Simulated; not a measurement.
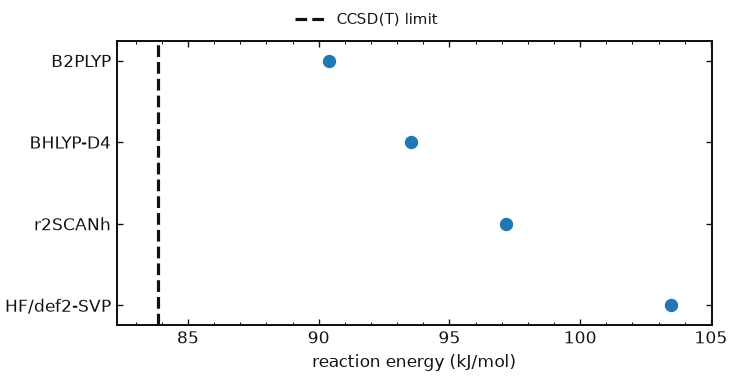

Electronic reaction energy of BSiH₅TeO₂ (OB(O)[Te][SiH3]) + C₃H₈ (CCC) → C₃H₉BO₂Te (CC(C)[Te]B(O)O) + SiH₄ ([SiH4]) (SMILES in brackets) at several levels (functionals in def2-TZVPP unless a basis is named), isolated molecules at PBE0-D4 triple-zeta geometries, minima by their frequencies, no zero-point or thermal terms. The line is frozen-core CCSD(T) at the basis limit (MP2 extrapolated from triple and quadruple zeta, plus CCSD(T) less MP2 in a smaller set). B2PLYP holds a correlation term that converges slowly with the basis, so part of the distance to the limit is basis error. No dispersion term is added to B2PLYP and r2SCANh. The distance of HF/def2-SVP to the limit includes basis error. Core potentials past Kr.

What do zero-point energy and temperature add?

Zero-point change −10.5 kJ/mol; at 298.15 K and 1 bar the CCSD(T) limit plus thermal terms gives an enthalpy of reaction of 74.9 and a free energy of 82.5 kJ/mol (harmonic PBE0-D4 modes, ideal gas).

What range do the values span, the line included?

From 83.8 kJ/mol (CCSD(T) limit) to 103.5 kJ/mol (HF/def2-SVP).

Caveats: outer-core shells are correlated without core-valence functions, which makes the correlated values less sure; spin-orbit coupling is left out, and with Te it can shift these values; one conformer of each flexible molecule.
